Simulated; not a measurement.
Run report: GaH$_{3}$Cl$_{2}$O, molecular dynamics (part 1 of 4)

- system: GaH$_{3}$Cl$_{2}$O
- method: RKS revPBE/def2-SVP

It belongs to a series of runs on one base structure; here: dynamics from the highest image of the converged band. Figures and captions count atoms from 1; the log counts them from 0 in places.

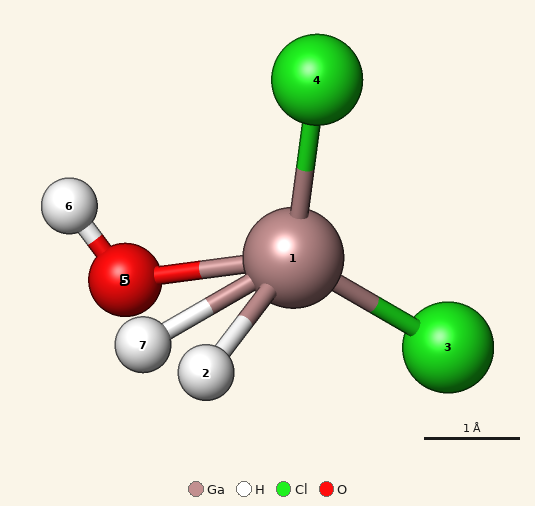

Figure 1. The starting structure (ball-and-stick view, seen at a tilt; atoms are numbered from 1 in the order of the input). Sticks mark near contacts.

The input
```yaml
crystal:
  periodic: [false, false, false]
  atoms:
    - { symbol: Ga, position_ang: [0.060987, -0.307721, -0.165308] }
    - { symbol: H, position_ang: [0.011228, -0.059682, 1.657885] }
    - { symbol: Cl, position_ang: [1.897477, 0.442903, -1.017432] }
    - { symbol: Cl, position_ang: [-1.875784, 0.130743, -1.037632] }
    - { symbol: O, position_ang: [0.177016, -2.070194, 0.669058] }
    - { symbol: H, position_ang: [-0.613859, -2.635318, 0.54698] }
    - { symbol: H, position_ang: [0.015336, -1.048531, 1.544049] }
basis:
  gaussian: { orbitals: def2-SVP }
hamiltonian:
  xc: revpbe
md:
  timestep: 0.5
  n_steps: 200
  ensemble: nve
  temperature: 100.0
  initial_velocities: maxwell_boltzmann
  seed: 11018
```

Run as:
```bash
dft run input.yaml --threads 2 --pin off --max-ram 3072MiB --backend cpu --events-out ev --progress --plain --runs-dir out
```

Output
```
Engine: dft, x86_64-unknown-linux-gnu
Functional definition: revPBE
  parameter kappa = 1.245
  parameter beta = 0.06672455060314922
  exchange = pbe_x(kappa = kappa, mu = beta*pi^2/3)
  correlation = pbe_c(beta = beta)
1062 factors; their error is unknown
mean field evaluation 1: about -79489.9248 eV, gradient 6.1e1 eV
mean field evaluation 2: about -79432.6473 eV, gradient 1.7e2 eV
mean field evaluation 4: about -79495.7450 eV, gradient 1.5e1 eV
mean field evaluation 8: about -79496.1792 eV, gradient 1.7e-1 eV
mean field evaluation 16: about -79496.1253 eV, gradient 8.8e-5 eV
mean field -79496.12531641 eV, -2921.4287209690 hartree, gradient 3.2e-5 eV, S^2 0.000000; 0 other end points of the search recorded, 0 dependent functions left out
the calculation of the forces begins
reference -79496.12536144 eV, -2921.4287226236 hartree; 38, 38 occupied and 59, 59 virtual orbitals, 1062 factors
md step     0: t =     0.00 fs  T =   100.0 K  F+E_penalty+E_count = -79496.12531641 eV  E_kin = 0.064630 eV  conserved = -79496.06068641 eV  (27 SCF iters)
these checks for a lower state are left out or cut short: starts, cluster_reference, orbital_swaps, neighbouring_geometries, increment
1062 factors; their error is unknown
mean field -79496.12435996 eV, -2921.4286858200 hartree, gradient 5.5e-6 eV, S^2 0.000000; 0 other end points of the search recorded, 0 dependent functions left out
the calculation of the forces begins
reference -79496.12440493 eV, -2921.4286874729 hartree; 38, 38 occupied and 59, 59 virtual orbitals, 1062 factors
md step     1: t =     0.50 fs  T =    98.5 K  F+E_penalty+E_count = -79496.12435996 eV  E_kin = 0.063688 eV  conserved = -79496.06067208 eV  (31 SCF iters)
[... from here on the SCF iterations and repeated set-up lines of each step are left out, up to the last step ...]
md step     2: t =     1.00 fs  T =    94.4 K  F+E_penalty+E_count = -79496.12164433 eV  E_kin = 0.061008 eV  conserved = -79496.06063646 eV  (31 SCF iters)
md step     3: t =     1.50 fs  T =    88.4 K  F+E_penalty+E_count = -79496.11772541 eV  E_kin = 0.057134 eV  conserved = -79496.06059120 eV  (30 SCF iters)
md step     4: t =     2.00 fs  T =    81.6 K  F+E_penalty+E_count = -79496.11330441 eV  E_kin = 0.052752 eV  conserved = -79496.06055257 eV  (30 SCF iters)
md step     5: t =     2.50 fs  T =    75.0 K  F+E_penalty+E_count = -79496.10897957 eV  E_kin = 0.048447 eV  conserved = -79496.06053229 eV  (30 SCF iters)
md step     6: t =     3.00 fs  T =    68.9 K  F+E_penalty+E_count = -79496.10507025 eV  E_kin = 0.044539 eV  conserved = -79496.06053116 eV  (30 SCF iters)
md step     7: t =     3.50 fs  T =    63.5 K  F+E_penalty+E_count = -79496.10160149 eV  E_kin = 0.041061 eV  conserved = -79496.06054009 eV  (30 SCF iters)
md step     8: t =     4.00 fs  T =    58.6 K  F+E_penalty+E_count = -79496.09844099 eV  E_kin = 0.037895 eV  conserved = -79496.06054599 eV  (31 SCF iters)
md step     9: t =     4.50 fs  T =    54.1 K  F+E_penalty+E_count = -79496.09549699 eV  E_kin = 0.034957 eV  conserved = -79496.06054016 eV  (31 SCF iters)
md step    10: t =     5.00 fs  T =    50.0 K  F+E_penalty+E_count = -79496.09285815 eV  E_kin = 0.032337 eV  conserved = -79496.06052143 eV  (31 SCF iters)
md step    11: t =     5.50 fs  T =    46.9 K  F+E_penalty+E_count = -79496.09081145 eV  E_kin = 0.030315 eV  conserved = -79496.06049669 eV  (23 SCF iters)
md step    12: t =     6.00 fs  T =    45.3 K  F+E_penalty+E_count = -79496.08973891 eV  E_kin = 0.029263 eV  conserved = -79496.06047637 eV  (24 SCF iters)
md step    13: t =     6.50 fs  T =    45.6 K  F+E_penalty+E_count = -79496.08995480 eV  E_kin = 0.029485 eV  conserved = -79496.06047000 eV  (23 SCF iters)
md step    14: t =     7.00 fs  T =    48.1 K  F+E_penalty+E_count = -79496.09155555 eV  E_kin = 0.031073 eV  conserved = -79496.06048207 eV  (25 SCF iters)
md step    15: t =     7.50 fs  T =    52.3 K  F+E_penalty+E_count = -79496.09434437 eV  E_kin = 0.033833 eV  conserved = -79496.06051164 eV  (30 SCF iters)
md step    16: t =     8.00 fs  T =    57.7 K  F+E_penalty+E_count = -79496.09785551 eV  E_kin = 0.037305 eV  conserved = -79496.06055046 eV  (30 SCF iters)
md step    17: t =     8.50 fs  T =    63.3 K  F+E_penalty+E_count = -79496.10148186 eV  E_kin = 0.040896 eV  conserved = -79496.06058623 eV  (30 SCF iters)
md step    18: t =     9.00 fs  T =    68.2 K  F+E_penalty+E_count = -79496.10466608 eV  E_kin = 0.044059 eV  conserved = -79496.06060686 eV  (28 SCF iters)
md step    19: t =     9.50 fs  T =    71.9 K  F+E_penalty+E_count = -79496.10709090 eV  E_kin = 0.046486 eV  conserved = -79496.06060486 eV  (30 SCF iters)
md step    20: t =    10.00 fs  T =    74.6 K  F+E_penalty+E_count = -79496.10879290 eV  E_kin = 0.048211 eV  conserved = -79496.06058151 eV  (31 SCF iters)
md step    21: t =    10.50 fs  T =    76.7 K  F+E_penalty+E_count = -79496.11013938 eV  E_kin = 0.049592 eV  conserved = -79496.06054719 eV  (30 SCF iters)
md step    22: t =    11.00 fs  T =    79.1 K  F+E_penalty+E_count = -79496.11166695 eV  E_kin = 0.051150 eV  conserved = -79496.06051661 eV  (30 SCF iters)
md step    23: t =    11.50 fs  T =    82.6 K  F+E_penalty+E_count = -79496.11385554 eV  E_kin = 0.053355 eV  conserved = -79496.06050093 eV  (30 SCF iters)
md step    24: t =    12.00 fs  T =    87.4 K  F+E_penalty+E_count = -79496.11695722 eV  E_kin = 0.056456 eV  conserved = -79496.06050121 eV  (30 SCF iters)
md step    25: t =    12.50 fs  T =    93.6 K  F+E_penalty+E_count = -79496.12097577 eV  E_kin = 0.060466 eV  conserved = -79496.06050959 eV  (30 SCF iters)
md step    26: t =    13.00 fs  T =   101.0 K  F+E_penalty+E_count = -79496.12579555 eV  E_kin = 0.065282 eV  conserved = -79496.06051313 eV  (30 SCF iters)
md step    27: t =    13.50 fs  T =   109.7 K  F+E_penalty+E_count = -79496.13137784 eV  E_kin = 0.070875 eV  conserved = -79496.06050253 eV  (30 SCF iters)
md step    28: t =    14.00 fs  T =   119.8 K  F+E_penalty+E_count = -79496.13790233 eV  E_kin = 0.077425 eV  conserved = -79496.06047750 eV  (30 SCF iters)
md step    29: t =    14.50 fs  T =   132.0 K  F+E_penalty+E_count = -79496.14577787 eV  E_kin = 0.085332 eV  conserved = -79496.06044583 eV  (30 SCF iters)
md step    30: t =    15.00 fs  T =   147.2 K  F+E_penalty+E_count = -79496.15552487 eV  E_kin = 0.095105 eV  conserved = -79496.06041961 eV  (30 SCF iters)
md step    31: t =    15.50 fs  T =   165.8 K  F+E_penalty+E_count = -79496.16758980 eV  E_kin = 0.107180 eV  conserved = -79496.06040977 eV  (30 SCF iters)
md step    32: t =    16.00 fs  T =   188.4 K  F+E_penalty+E_count = -79496.18217388 eV  E_kin = 0.121752 eV  conserved = -79496.06042175 eV  (30 SCF iters)
md step    33: t =    16.50 fs  T =   214.6 K  F+E_penalty+E_count = -79496.19914518 eV  E_kin = 0.138691 eV  conserved = -79496.06045376 eV  (30 SCF iters)
md step    34: t =    17.00 fs  T =   243.8 K  F+E_penalty+E_count = -79496.21806737 eV  E_kin = 0.157571 eV  conserved = -79496.06049599 eV  (29 SCF iters)
md step    35: t =    17.50 fs  T =   275.1 K  F+E_penalty+E_count = -79496.23834367 eV  E_kin = 0.177808 eV  conserved = -79496.06053539 eV  (28 SCF iters)
md step    36: t =    18.00 fs  T =   307.7 K  F+E_penalty+E_count = -79496.25942168 eV  E_kin = 0.198862 eV  conserved = -79496.06055923 eV  (28 SCF iters)
md step    37: t =    18.50 fs  T =   341.0 K  F+E_penalty+E_count = -79496.28098207 eV  E_kin = 0.220420 eV  conserved = -79496.06056216 eV  (28 SCF iters)
md step    38: t =    19.00 fs  T =   375.2 K  F+E_penalty+E_count = -79496.30301480 eV  E_kin = 0.242466 eV  conserved = -79496.06054929 eV  (28 SCF iters)
md step    39: t =    19.50 fs  T =   410.3 K  F+E_penalty+E_count = -79496.32573060 eV  E_kin = 0.265195 eV  conserved = -79496.06053594 eV  (28 SCF iters)
md step    40: t =    20.00 fs  T =   446.8 K  F+E_penalty+E_count = -79496.34933040 eV  E_kin = 0.288792 eV  conserved = -79496.06053864 eV  (28 SCF iters)
md step    41: t =    20.50 fs  T =   484.6 K  F+E_penalty+E_count = -79496.37375617 eV  E_kin = 0.313191 eV  conserved = -79496.06056527 eV  (29 SCF iters)
md step    42: t =    21.00 fs  T =   522.9 K  F+E_penalty+E_count = -79496.39857522 eV  E_kin = 0.337966 eV  conserved = -79496.06060959 eV  (29 SCF iters)
md step    43: t =    21.50 fs  T =   560.8 K  F+E_penalty+E_count = -79496.42308385 eV  E_kin = 0.362431 eV  conserved = -79496.06065303 eV  (29 SCF iters)
md step    44: t =    22.00 fs  T =   597.1 K  F+E_penalty+E_count = -79496.44658801 eV  E_kin = 0.385911 eV  conserved = -79496.06067655 eV  (29 SCF iters)
md step    45: t =    22.50 fs  T =   631.3 K  F+E_penalty+E_count = -79496.46869930 eV  E_kin = 0.408029 eV  conserved = -79496.06067071 eV  (28 SCF iters)
md step    46: t =    23.00 fs  T =   663.5 K  F+E_penalty+E_count = -79496.48948440 eV  E_kin = 0.428844 eV  conserved = -79496.06064042 eV  (29 SCF iters)
md step    47: t =    23.50 fs  T =   694.4 K  F+E_penalty+E_count = -79496.50939251 eV  E_kin = 0.448790 eV  conserved = -79496.06060280 eV  (29 SCF iters)
md step    48: t =    24.00 fs  T =   724.8 K  F+E_penalty+E_count = -79496.52899990 eV  E_kin = 0.468424 eV  conserved = -79496.06057633 eV  (29 SCF iters)
md step    49: t =    24.50 fs  T =   755.3 K  F+E_penalty+E_count = -79496.54870833 eV  E_kin = 0.488133 eV  conserved = -79496.06057537 eV  (29 SCF iters)
md step    50: t =    25.00 fs  T =   785.9 K  F+E_penalty+E_count = -79496.56852853 eV  E_kin = 0.507927 eV  conserved = -79496.06060165 eV  (29 SCF iters)
md step    51: t =    25.50 fs  T =   816.1 K  F+E_penalty+E_count = -79496.58805761 eV  E_kin = 0.527415 eV  conserved = -79496.06064275 eV  (29 SCF iters)
md step    52: t =    26.00 fs  T =   844.8 K  F+E_penalty+E_count = -79496.60666714 eV  E_kin = 0.545989 eV  conserved = -79496.06067838 eV  (29 SCF iters)
md step    53: t =    26.50 fs  T =   871.3 K  F+E_penalty+E_count = -79496.62381566 eV  E_kin = 0.563126 eV  conserved = -79496.06068999 eV  (29 SCF iters)
md step    54: t =    27.00 fs  T =   895.3 K  F+E_penalty+E_count = -79496.63932693 eV  E_kin = 0.578655 eV  conserved = -79496.06067221 eV  (29 SCF iters)
md step    55: t =    27.50 fs  T =   917.3 K  F+E_penalty+E_count = -79496.65346791 eV  E_kin = 0.592831 eV  conserved = -79496.06063661 eV  (29 SCF iters)
md step    56: t =    28.00 fs  T =   937.9 K  F+E_penalty+E_count = -79496.66677003 eV  E_kin = 0.606165 eV  conserved = -79496.06060479 eV  (30 SCF iters)
md step    57: t =    28.50 fs  T =   957.9 K  F+E_penalty+E_count = -79496.67970058 eV  E_kin = 0.619106 eV  conserved = -79496.06059503 eV  (29 SCF iters)
md step    58: t =    29.00 fs  T =   977.5 K  F+E_penalty+E_count = -79496.69239181 eV  E_kin = 0.631781 eV  conserved = -79496.06061031 eV  (30 SCF iters)
md step    59: t =    29.50 fs  T =   996.4 K  F+E_penalty+E_count = -79496.70459135 eV  E_kin = 0.643952 eV  conserved = -79496.06063948 eV  (29 SCF iters)
md step    60: t =    30.00 fs  T =  1013.7 K  F+E_penalty+E_count = -79496.71583184 eV  E_kin = 0.655167 eV  conserved = -79496.06066530 eV  (30 SCF iters)
md step    61: t =    30.50 fs  T =  1029.0 K  F+E_penalty+E_count = -79496.72569461 eV  E_kin = 0.665019 eV  conserved = -79496.06067527 eV  (30 SCF iters)
md step    62: t =    31.00 fs  T =  1041.8 K  F+E_penalty+E_count = -79496.73400924 eV  E_kin = 0.673343 eV  conserved = -79496.06066613 eV  (29 SCF iters)
md step    63: t =    31.50 fs  T =  1052.5 K  F+E_penalty+E_count = -79496.74090032 eV  E_kin = 0.680255 eV  conserved = -79496.06064548 eV  (30 SCF iters)
md step    64: t =    32.00 fs  T =  1061.5 K  F+E_penalty+E_count = -79496.74667373 eV  E_kin = 0.686048 eV  conserved = -79496.06062548 eV  (30 SCF iters)
md step    65: t =    32.50 fs  T =  1069.2 K  F+E_penalty+E_count = -79496.75162497 eV  E_kin = 0.691008 eV  conserved = -79496.06061697 eV  (29 SCF iters)
md step    66: t =    33.00 fs  T =  1075.7 K  F+E_penalty+E_count = -79496.75587757 eV  E_kin = 0.695256 eV  conserved = -79496.06062201 eV  (29 SCF iters)
md step    67: t =    33.50 fs  T =  1081.1 K  F+E_penalty+E_count = -79496.75934999 eV  E_kin = 0.698716 eV  conserved = -79496.06063363 eV  (29 SCF iters)
md step    68: t =    34.00 fs  T =  1085.0 K  F+E_penalty+E_count = -79496.76186404 eV  E_kin = 0.701224 eV  conserved = -79496.06064012 eV  (30 SCF iters)
md step    69: t =    34.50 fs  T =  1087.2 K  F+E_penalty+E_count = -79496.76331821 eV  E_kin = 0.702683 eV  conserved = -79496.06063495 eV  (30 SCF iters)
md step    70: t =    35.00 fs  T =  1088.0 K  F+E_penalty+E_count = -79496.76378413 eV  E_kin = 0.703161 eV  conserved = -79496.06062264 eV  (30 SCF iters)
md step    71: t =    35.50 fs  T =  1087.5 K  F+E_penalty+E_count = -79496.76343607 eV  E_kin = 0.702820 eV  conserved = -79496.06061584 eV  (31 SCF iters)
md step    72: t =    36.00 fs  T =  1085.8 K  F+E_penalty+E_count = -79496.76236553 eV  E_kin = 0.701743 eV  conserved = -79496.06062263 eV  (30 SCF iters)
md step    73: t =    36.50 fs  T =  1082.8 K  F+E_penalty+E_count = -79496.76046453 eV  E_kin = 0.699827 eV  conserved = -79496.06063709 eV  (30 SCF iters)
md step    74: t =    37.00 fs  T =  1078.3 K  F+E_penalty+E_count = -79496.75751756 eV  E_kin = 0.696875 eV  conserved = -79496.06064267 eV  (30 SCF iters)
md step    75: t =    37.50 fs  T =  1072.0 K  F+E_penalty+E_count = -79496.75344541 eV  E_kin = 0.692818 eV  conserved = -79496.06062756 eV  (29 SCF iters)
md step    76: t =    38.00 fs  T =  1064.3 K  F+E_penalty+E_count = -79496.74848296 eV  E_kin = 0.687888 eV  conserved = -79496.06059512 eV  (28 SCF iters)
md step    77: t =    38.50 fs  T =  1056.1 K  F+E_penalty+E_count = -79496.74313062 eV  E_kin = 0.682569 eV  conserved = -79496.06056129 eV  (28 SCF iters)
md step    78: t =    39.00 fs  T =  1048.1 K  F+E_penalty+E_count = -79496.73791391 eV  E_kin = 0.677371 eV  conserved = -79496.06054247 eV  (30 SCF iters)
md step    79: t =    39.50 fs  T =  1040.7 K  F+E_penalty+E_count = -79496.73312895 eV  E_kin = 0.672583 eV  conserved = -79496.06054591 eV  (30 SCF iters)
md step    80: t =    40.00 fs  T =  1033.8 K  F+E_penalty+E_count = -79496.72872905 eV  E_kin = 0.668163 eV  conserved = -79496.06056618 eV  (30 SCF iters)
md step    81: t =    40.50 fs  T =  1027.1 K  F+E_penalty+E_count = -79496.72440126 eV  E_kin = 0.663811 eV  conserved = -79496.06058991 eV  (30 SCF iters)
md step    82: t =    41.00 fs  T =  1019.9 K  F+E_penalty+E_count = -79496.71977786 eV  E_kin = 0.659177 eV  conserved = -79496.06060091 eV  (29 SCF iters)
md step    83: t =    41.50 fs  T =  1012.1 K  F+E_penalty+E_count = -79496.71469324 eV  E_kin = 0.654107 eV  conserved = -79496.06058666 eV  (29 SCF iters)
md step    84: t =    42.00 fs  T =  1003.9 K  F+E_penalty+E_count = -79496.70937924 eV  E_kin = 0.648834 eV  conserved = -79496.06054539 eV  (29 SCF iters)
md step    85: t =    42.50 fs  T =   996.4 K  F+E_penalty+E_count = -79496.70448587 eV  E_kin = 0.643995 eV  conserved = -79496.06049104 eV  (29 SCF iters)
md step    86: t =    43.00 fs  T =   990.9 K  F+E_penalty+E_count = -79496.70085614 eV  E_kin = 0.640406 eV  conserved = -79496.06045023 eV  (29 SCF iters)
md step    87: t =    43.50 fs  T =   988.2 K  F+E_penalty+E_count = -79496.69911443 eV  E_kin = 0.638667 eV  conserved = -79496.06044736 eV  (28 SCF iters)
md step    88: t =    44.00 fs  T =   988.4 K  F+E_penalty+E_count = -79496.69929780 eV  E_kin = 0.638811 eV  conserved = -79496.06048633 eV  (29 SCF iters)
md step    89: t =    44.50 fs  T =   990.7 K  F+E_penalty+E_count = -79496.70080414 eV  E_kin = 0.640260 eV  conserved = -79496.06054401 eV  (28 SCF iters)
md step    90: t =    45.00 fs  T =   993.6 K  F+E_penalty+E_count = -79496.70274705 eV  E_kin = 0.642163 eV  conserved = -79496.06058411 eV  (28 SCF iters)
md step    91: t =    45.50 fs  T =   996.3 K  F+E_penalty+E_count = -79496.70450871 eV  E_kin = 0.643928 eV  conserved = -79496.06058111 eV  (28 SCF iters)
md step    92: t =    46.00 fs  T =   998.9 K  F+E_penalty+E_count = -79496.70613038 eV  E_kin = 0.645594 eV  conserved = -79496.06053627 eV  (28 SCF iters)
md step    93: t =    46.50 fs  T =  1002.3 K  F+E_penalty+E_count = -79496.70829471 eV  E_kin = 0.647819 eV  conserved = -79496.06047617 eV  (28 SCF iters)
md step    94: t =    47.00 fs  T =  1008.0 K  F+E_penalty+E_count = -79496.71192050 eV  E_kin = 0.651484 eV  conserved = -79496.06043635 eV  (28 SCF iters)
md step    95: t =    47.50 fs  T =  1016.8 K  F+E_penalty+E_count = -79496.71761604 eV  E_kin = 0.657175 eV  conserved = -79496.06044153 eV  (28 SCF iters)
md step    96: t =    48.00 fs  T =  1028.6 K  F+E_penalty+E_count = -79496.72529764 eV  E_kin = 0.664805 eV  conserved = -79496.06049271 eV  (29 SCF iters)
md step    97: t =    48.50 fs  T =  1042.3 K  F+E_penalty+E_count = -79496.73417666 eV  E_kin = 0.673610 eV  conserved = -79496.06056640 eV  (29 SCF iters)
md step    98: t =    49.00 fs  T =  1056.0 K  F+E_penalty+E_count = -79496.74312201 eV  E_kin = 0.682495 eV  conserved = -79496.06062700 eV  (29 SCF iters)
md step    99: t =    49.50 fs  T =  1068.5 K  F+E_penalty+E_count = -79496.75121001 eV  E_kin = 0.690565 eV  conserved = -79496.06064543 eV  (28 SCF iters)
md step   100: t =    50.00 fs  T =  1079.3 K  F+E_penalty+E_count = -79496.75817203 eV  E_kin = 0.697557 eV  conserved = -79496.06061518 eV  (29 SCF iters)
md step   101: t =    50.50 fs  T =  1089.2 K  F+E_penalty+E_count = -79496.76448858 eV  E_kin = 0.703931 eV  conserved = -79496.06055772 eV  (28 SCF iters)
md step   102: t =    51.00 fs  T =  1099.4 K  F+E_penalty+E_count = -79496.77105463 eV  E_kin = 0.710544 eV  conserved = -79496.06051084 eV  (26 SCF iters)
md step   103: t =    51.50 fs  T =  1111.1 K  F+E_penalty+E_count = -79496.77859899 eV  E_kin = 0.718094 eV  conserved = -79496.06050517 eV  (26 SCF iters)
md step   104: t =    52.00 fs  T =  1124.4 K  F+E_penalty+E_count = -79496.78721431 eV  E_kin = 0.726670 eV  conserved = -79496.06054467 eV  (26 SCF iters)
md step   105: t =    52.50 fs  T =  1138.3 K  F+E_penalty+E_count = -79496.79628999 eV  E_kin = 0.735683 eV  conserved = -79496.06060666 eV  (26 SCF iters)
md step   106: t =    53.00 fs  T =  1151.5 K  F+E_penalty+E_count = -79496.80485627 eV  E_kin = 0.744198 eV  conserved = -79496.06065838 eV  (27 SCF iters)
md step   107: t =    53.50 fs  T =  1162.6 K  F+E_penalty+E_count = -79496.81208644 eV  E_kin = 0.751409 eV  conserved = -79496.06067717 eV  (27 SCF iters)
```

The revPBE/def2-SVP dynamics run behind this (7 atoms in its input) took 3.6 min of wall time on 2 threads of Intel Xeon Platinum 8488C (Sapphire Rapids), with a peak memory of 0.16 GiB. The host was shared, so the time is rough. The program was a development build.
